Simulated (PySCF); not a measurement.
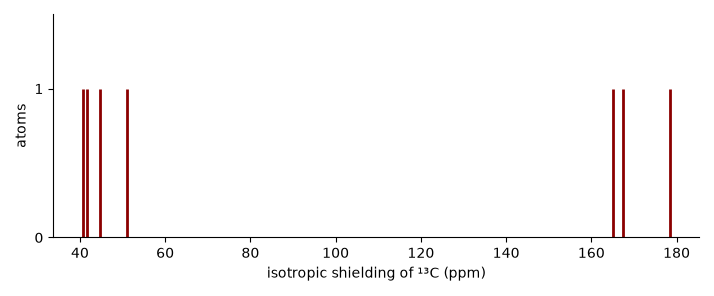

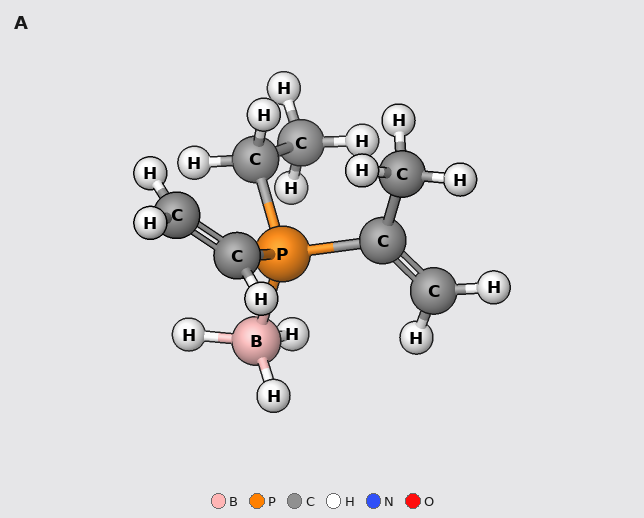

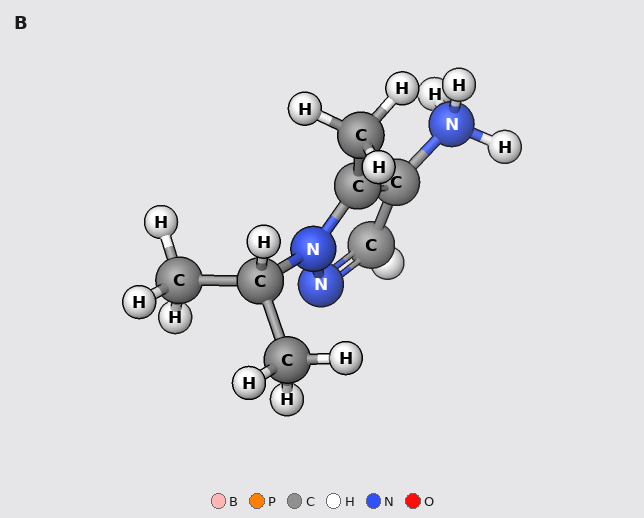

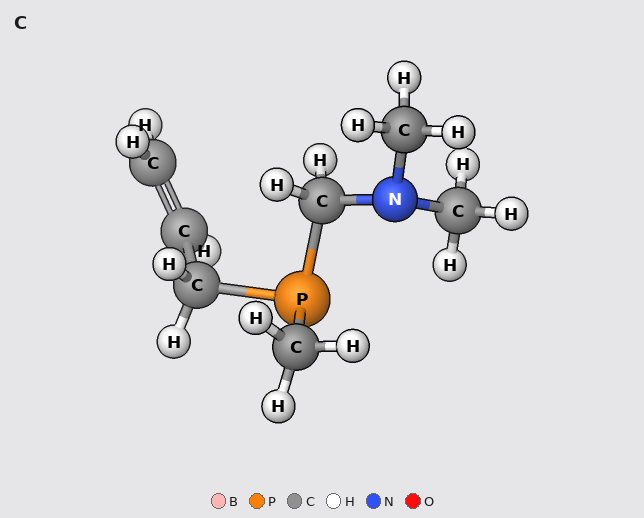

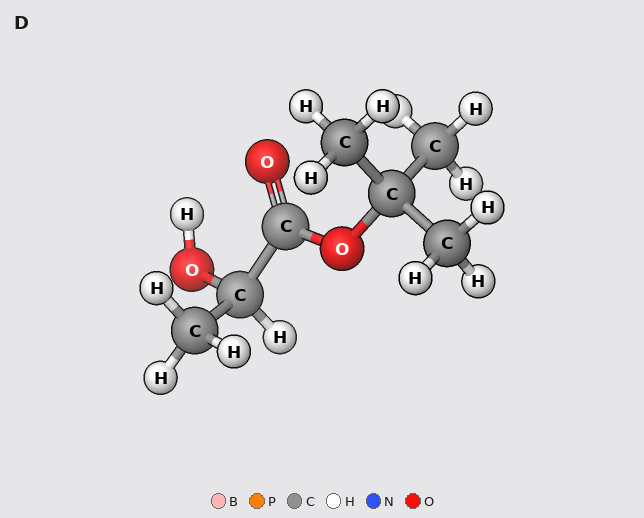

The sticks are computed shieldings of one of the molecules, for one fixed geometry (GFN2-xTB) with near-equal lines merged to their mean. Low shielding means a high chemical shift. Method: GIAO PBE0/pcSseg-1 NMR shielding, non-relativistic, gas phase (PySCF 2.14.0).

Question: Match the spectrum to a structure.

Answer: A, `[BH3-][P@+](C=C)(CC)C(=C)C`. Its 7 C atoms give lines at 40.6, 41.7, 44.8, 51.0, 165.0, 167.5, 178.4 ppm.

The geometry is semi-empirical. Around B, P such bond lengths and angles can be off by a tenth of an ångström or more and by several degrees, and values that hang on the shape move with them.

Cost: 4 timed runs behind this (PBE0/pcSseg-1 NMR shielding; inputs of 24 to 25 atoms) took 50 to 67 s of wall time each, on one thread of Arm Neoverse V1 or Arm Neoverse V2 (where recorded). Some hosts were shared with other jobs, which can slow a run.
